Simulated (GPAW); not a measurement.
# Collinear magnetic orders of Fe2 W4 Fe2 001 with GPAW

Aim: find out whether Fe2 W4 Fe2 001 carries moments, and which collinear order costs least.

Method: PBE; plane waves with GPAW's PAW setups, scalar-relativistic, in GPAW 26.7.0.

## 1. Set-up

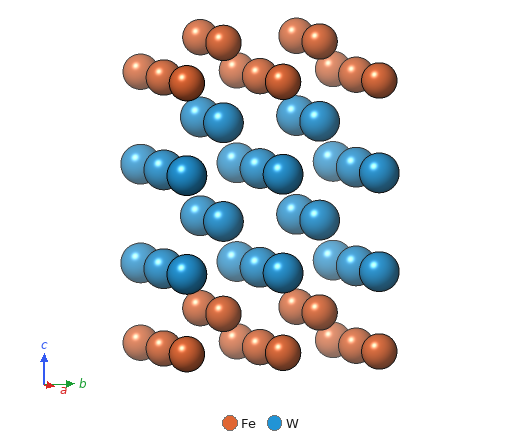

Start, viewed from the side, with the c axis up; iron orange, tungsten blue. 2×2×1 cells are drawn. Some periodic images of atoms are drawn too.

The cell holds 8 atoms: 4 Fe and 4 W. Cell: a = 3.165 Å, b = 3.165 Å, c = 21.863 Å, α = 90.0°, β = 90.0°, γ = 90.0°. ideal sites on the substrate's mesh, layer spacings from atomic volumes, unrelaxed, 12 A of vacuum. Vacuum lies along c.

## 2. Start 1: ferro ++++

The parallel start comes first: it fits the smallest cell, keeps the most symmetry and shows whether parallel moments form.

File order1.py:

```python
import json
import numpy as np
from ase import Atoms
from ase.parallel import paropen, parprint
from gpaw import GPAW

atoms = Atoms(['Fe', 'Fe', 'W', 'W', 'W', 'W', 'Fe', 'Fe'],
    cell=[[3.165, 0.0, 0.0],
         [0.0, 3.165, 0.0],
         [0.0, 0.0, 21.863011]],
    scaled_positions=[[0.0, 0.0, 0.274436],
         [0.5, 0.5, 0.328316],
         [0.0, 0.0, 0.391442],
         [0.5, 0.5, 0.463814],
         [0.0, 0.0, 0.536186],
         [0.5, 0.5, 0.608558],
         [0.0, 0.0, 0.671684],
         [0.5, 0.5, 0.725564]],
    pbc=True,
    magmoms=[2.6, 2.6, 0.0, 0.0, 0.0, 0.0, 2.6, 2.6])
atoms.calc = GPAW(mode={'name': 'pw', 'ecut': 450},
    xc='PBE',
    kpts={'size': (20, 20, 1), 'gamma': True},
    occupations={'name': 'fermi-dirac', 'width': 0.05},
    convergence={'density': 1e-05, 'energy': 1e-05},
    maxiter=200,
    mixer={'name': 'pulay', 'beta': 0.03, 'nmaxold': 8, 'weight': 100},
    symmetry={'tolerance': 1e-4},
    txt='order1.txt')
e = atoms.get_potential_energy(force_consistent=True)
res = {'free_energy': e, 'energy_sigma0': atoms.get_potential_energy(), 'fermi_energy': atoms.calc.get_fermi_level()}
res['moments'] = atoms.get_magnetic_moments().tolist()
res['total'] = atoms.get_magnetic_moment()
parprint('site moments (muB):', np.round(res['moments'], 3))
parprint(f"total moment: {res['total']:.3f} muB")
parprint(f'free energy: {e:.6f} eV')
atoms.calc.write('order1.gpw')
with paropen('results.json', 'w') as f:
    json.dump(res, f)
```

Launch:

```
$ OMP_NUM_THREADS=1 mpirun -n 4 gpaw python order1.py > order1.log
```

Numbers of over 12 decimals in the logs are rounded to 6 here.

Log:

```text
site moments (muB): [ 2.784  1.829 -0.203 -0.037 -0.037 -0.203  1.829  2.784]
total moment: 8.812 muB
free energy: -78.399052 eV

--- order1.txt ---
Input parameters:
  mode=PW(ecut=450),
  convergence={'density': 1e-05, 'energy': 1e-05},
  kpts=MonkhorstPack(size=(20, 20, 1), gamma=True),
  maxiter=200,
  mixer=Pulay(name='pulay', nmaxold=8, beta=0.03, weight=100, sigma=0.015, g_ss=None),
  occupations=Occupations(name='fermi-dirac', width=0.05),
  symmetry=Symmetry(tolerance=0.0001),
  xc=XC(name='PBE')

Diagonalizing LCAO Hamiltonian
Converting LCAO to pw mode
   .-------.
  /|       |
 * |       |
 | |       |
 | |       |
 | |       |
 | |       |
 | |       |
 | |  Fe   |
 | |       |
 | |       |
 Fe|       |
 | |  W    |
 | |       |
 | |       |
 W |  W    |
 | |       |
 | |       |
 W |       |
 | |  Fe   |
 | |       |
 | |       |
 Fe|       |
 | |       |
 | |       |
 | |       |
 | |       |
 | .-------.
 |/       /
 *-------*

Atoms  # Å, Bohr magnetons
|   | symbol |        x |        y |         z |    initial magnetic moments |
|---|--------|----------|----------|-----------|-----------------------------|
| 0 |     Fe | 0.000000 | 0.000000 |  5.999997 | ( 0.0000,  0.0000,  2.6000) |
| 1 |     Fe | 1.582500 | 1.582500 |  7.177976 | ( 0.0000,  0.0000,  2.6000) |
| 2 |      W | 0.000000 | 0.000000 |  8.558101 | ( 0.0000,  0.0000,  0.0000) |
| 3 |      W | 1.582500 | 1.582500 | 10.140371 | ( 0.0000,  0.0000,  0.0000) |
| 4 |      W | 0.000000 | 0.000000 | 11.722640 | ( 0.0000,  0.0000,  0.0000) |
| 5 |      W | 1.582500 | 1.582500 | 13.304910 | ( 0.0000,  0.0000,  0.0000) |
| 6 |     Fe | 0.000000 | 0.000000 | 14.685035 | ( 0.0000,  0.0000,  2.6000) |
| 7 |     Fe | 1.582500 | 1.582500 | 15.863014 | ( 0.0000,  0.0000,  2.6000) |

Unit cell  # Å
| periodic |        x |        y |         z |   lengths |    angles |
|----------|----------|----------|-----------|-----------|-----------|
|      yes | 3.165000 | 0.000000 |  0.000000 |  3.165000 | 90.000000 |
|      yes | 0.000000 | 3.165000 |  0.000000 |  3.165000 | 90.000000 |
|      yes | 0.000000 | 0.000000 | 21.863011 | 21.863011 | 90.000000 |

Number of symmetries: 8

BZ-sampling:
  Number of BZ points: 400
  Number of IBZ points: 66

  Monkhorst-Pack size: [20, 20, 1]
  Monkhorst-Pack shift: [0.025, 0.025, 0.0]

K-points  # in reciprocal-cell coordinates
|     |                                coordinates |     weight |
|-----|--------------------------------------------|------------|
|   0 | ( -0.00000000,  -0.00000000,   0.00000000) | 0.00250000 |
|   1 | (  0.05000000,  -0.00000000,   0.00000000) | 0.01000000 |
|   2 | (  0.05000000,   0.05000000,   0.00000000) | 0.01000000 |
|   3 | (  0.10000000,  -0.00000000,   0.00000000) | 0.01000000 |
|   4 | (  0.10000000,   0.05000000,   0.00000000) | 0.02000000 |
|   5 | (  0.10000000,   0.10000000,   0.00000000) | 0.01000000 |
|   6 | (  0.15000000,  -0.00000000,   0.00000000) | 0.01000000 |
|   7 | (  0.15000000,   0.05000000,   0.00000000) | 0.02000000 |
|   8 | (  0.15000000,   0.10000000,   0.00000000) | 0.02000000 |
|   9 | (  0.15000000,   0.15000000,   0.00000000) | 0.01000000 |
| ... |                                            |            |
|  65 | (  0.50000000,   0.50000000,   0.00000000) | 0.00250000 |

Plane wave coefficients: 4809
Cutoff: 450.000000 eV

Spin-components: 2 (collinear spins)
Bands:           64
Projectors:      48
Spin-degeneracy: 1
Datatype:        complex128

Parallelization:
  kpt:    4
  domain: 1
  band:   1

Density:
  Valence electrons: 88.0
  Components: 2
  Grid points: [ 16  16 108]
  Charge: 0.0  # |e|

Potential:
  Grid points: [ 16  16 108]

species:
  Fe:
    name:    Iron
    Z:       26.0
    valence: 8
    core:    18
    charge:  0.0  # [|e|]
    compensation charges:
      type: gauss
      rc: 0.33  # [Å]
      lmax: 2
    cutoffs:
      filter: 2.06  # [Å]
      core: 2.67  # [Å]
    projectors
    | kind |    occ | energy [eV] | rcut [Å] |
    |------|--------|-------------|----------|
    |   4s |  2.000 |      -5.291 |    1.164 |
    |   4p |  0.000 |      -1.326 |    1.058 |
    |   3d |  6.000 |      -7.505 |    1.058 |
    |    s |        |      21.920 |    1.164 |
    |    p |        |      25.885 |    1.058 |
    |    d |        |      19.706 |    1.058 |

    Using partial waves for Fe as LCAO basis

  W:
    name:    Tungsten
    Z:       74.0
    valence: 14
    core:    60
    charge:  0.0  # [|e|]
    compensation charges:
      type: gauss
      rc: 0.40  # [Å]
      lmax: 2
    cutoffs:
      filter: 2.36  # [Å]
      core: 3.02  # [Å]
    projectors
    | kind |    occ | energy [eV] | rcut [Å] |
    |------|--------|-------------|----------|
    |   5s |  2.000 |     -78.830 |    1.344 |
    |   6s |  2.000 |      -5.697 |    1.344 |
    |   5p |  6.000 |     -43.233 |    1.355 |
    |   6p |  0.000 |      -1.367 |    1.355 |
    |   5d |  4.000 |      -4.494 |    1.228 |
    |    d |        |      22.717 |    1.228 |

    Using partial waves for W as LCAO basis

Reference energy: -1893564.505020  # eV

eigensolver:
  PPCG
  Converge bands: occupied
  niter=2

density mixing:
  Pulay-Mixer
  Linear mixing parameters: 0.03
  Old densities: 8
  Fourier metric: weight=100, sigma=0.015

occupation numbers:
  Fermi-Dirac:
    width: 0.0500  # eV

poisson solver:
  ecut: 3600.000000  # eV

xc functional:
  name: PBE with 2 nearest neighbor stencil

convergence criteria:
- Maximum integral of absolute [dens]ity change: 1e-05 electrons / valence electron
- Maximum [total energy] change in last 3 cyles: 1e-05 eV / valence electron
- Maximum integral of absolute [eigenst]ate change: 4e-08 eV^2 / valence electron
maximum number of iterations: 200

SCF iterations
|iter     |      energy | eigst |  dens |  magmom |
|---------|-------------|-------|-------|---------|
|iter:   1|       0s |  -81.145890 | +0.24 |       | +10.4148|
|iter:   2|      14s |  -80.197500 | -1.33 | -0.93 | +10.3491|
|iter:   3|      27s |  -79.712941 | -2.13 | -1.02 | +10.3053|
|iter:   4|      40s |  -79.256939 | -2.36 | -1.05 | +10.2393|
|iter:   5|      54s |  -78.183859 | -0.93 | -1.09 |  +9.8543|
|iter:   6|      67s |  -78.275497 | -2.00 | -1.30 |  +9.8438|
|iter:   7|      80s |  -78.323088 | -1.90 | -1.29 |  +9.6272|
|iter:   8|      93s |  -78.160545 | -2.20 | -1.41 |  +9.5707|
|iter:   9|     107s |  -78.236703 | -2.47 | -1.54 |  +9.4273|
|iter:  10|     120s |  -78.203187 | -2.76 | -1.58 |  +9.4425|
[... 33 iterations left out ...]
|iter:  44|     575s |  -78.362811c| -7.51c| -4.07 |  +8.8127|
|iter:  45|     582s |  -78.362812c| -7.91c| -4.10 |  +8.8123|
|iter:  46|     596s |  -78.362809c| -7.37 | -4.11 |  +8.8127|
|iter:  47|     603s |  -78.362808c| -7.54c| -4.40 |  +8.8131|
|iter:  48|     610s |  -78.362808c| -7.76c| -4.57 |  +8.8127|
|iter:  49|     616s |  -78.362808c| -7.91c| -4.82 |  +8.8124|
|iter:  50|     623s |  -78.362808c| -8.26c| -4.94 |  +8.8124|
|iter:  51|     630s |  -78.362808c| -8.61c| -4.97 |  +8.8124|
|iter:  52|     636s |  -78.362808c| -8.80c| -4.99 |  +8.8124|
|iter:  53|     643s |  -78.362808c| -9.06c| -5.01c|  +8.8124|

Converged in 53 steps
Energy contributions relative to reference atoms: (reference = -1893564.505020)

Energy contributions:
  Kinetic:          48.371850
  Coulomb:         -51.755171
  Zero:              0.485667
  External:          0.000000
  Xc:              -75.428909
  Entropy:          -0.072489
  Spinorbit:         0.000000
  ----------------------------
  Free energy:     -78.399052
  Extrapolated:    -78.362808

dipole moment: (-39.066006, -39.066006, -0.000344)  # |e|*Ang

Total magnetic moment: (0.000000, 0.000000, 8.812412)

Local magnetic moments
|        x |        y |         z |
|----------|----------|-----------|
| 0.000000 | 0.000000 |  2.783845 |  # Fe   0
| 0.000000 | 0.000000 |  1.828597 |  # Fe   1
| 0.000000 | 0.000000 | -0.203233 |  # W    2
| 0.000000 | 0.000000 | -0.036838 |  # W    3
| 0.000000 | 0.000000 | -0.036838 |  # W    4
| 0.000000 | 0.000000 | -0.203233 |  # W    5
| 0.000000 | 0.000000 |  1.828596 |  # Fe   6
| 0.000000 | 0.000000 |  2.783844 |  # Fe   7

Fermi level: 4.561
Eigenvalues  # (at kpt = [-0.000, -0.000, 0.000])
| band index |      eig [eV] | occ [0-1] |      eig [eV] | occ [0-1] |
|------------|---------------|-----------|---------------|-----------|
|          0 |       -69.303 |     1.000 |       -69.385 |     1.000 |
|        ... |               |           |               |           |
|         37 |         2.801 |     1.000 |         4.160 |     1.000 |
|         38 |         2.801 |     1.000 |         4.160 |     1.000 |
|         39 |         2.804 |     1.000 |         4.230 |     0.999 |
|         40 |         2.804 |     1.000 |         4.610 |     0.272 |
|         41 |         2.918 |     1.000 |         4.610 |     0.272 |
|         42 |         3.471 |     1.000 |         4.612 |     0.264 |
|         43 |         3.553 |     1.000 |         4.621 |     0.231 |
|         44 |         3.553 |     1.000 |         5.136 |     0.000 |
|         45 |         3.561 |     1.000 |         5.220 |     0.000 |
|         46 |         4.160 |     1.000 |         5.279 |     0.000 |
|         47 |         4.160 |     1.000 |         5.279 |     0.000 |
|         48 |         4.199 |     0.999 |         5.755 |     0.000 |
|         49 |         4.253 |     0.998 |         5.936 |     0.000 |
|         50 |         5.198 |     0.000 |         6.239 |     0.000 |
|         51 |         5.268 |     0.000 |         6.239 |     0.000 |
|         52 |         5.642 |     0.000 |         6.246 |     0.000 |
|        ... |               |           |               |           |
|         63 |         9.179 |     0.000 |         9.140 |     0.000 |

No gap
No difference between direct/indirect transitions
```

The job ended after 11 min (4 MPI ranks of Arm Neoverse V2, shared host; peak memory 1.6 GiB; 44 min of CPU time).

Spin moment in the augmentation sphere by atom:

```tsv
atom	spin moment in the augmentation sphere (μB)
Fe1	2.78
Fe2	1.83
W3	-0.20
W4	-0.04
W5	-0.04
W6	-0.20
Fe7	1.83
Fe8	2.78
```

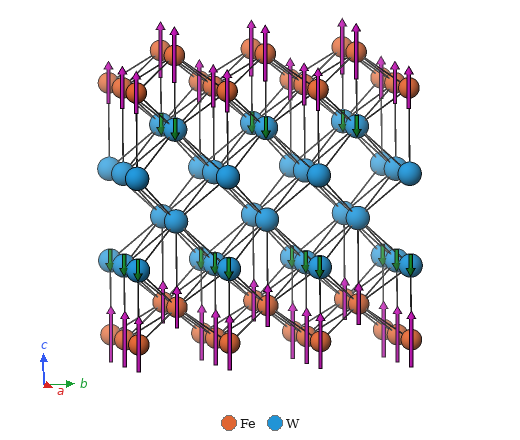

Spin moment in the augmentation sphere as arrows, the longest 2.78 μB. Up and down stand for the sign. Arrows give size and sign along the axis of quantisation, drawn up and down the page. Each arrow also spans its atom, so small moments look longer than they are. The two directions have two colours. 2×3×1 cells are drawn. Some periodic images of atoms are drawn too.

This step gave:

```yaml
magnetization: 8.812 μB
final_state: ferromagnetic
```

After 53 cycles the largest moment stands at 2.78 μB.

(Continued in part 2 of 2.)

[Logs and program files are shortened in this print: banners, set-up blocks, solver, clock and traceback lines can be left out without a mark of their own.]

[Logs are printed without paths, hosts, clocks, repeated set-up lines and the standing remarks that a program may print on its own settings, such as how far it seeks lower states.]

[Hosts, paths, dates, database ids (printed as entryN), source tags and the programs' standing remarks are cut or masked in the printed files.]

[Where a cell is said to come from a database of computed structures, the database is the Materials Project.]
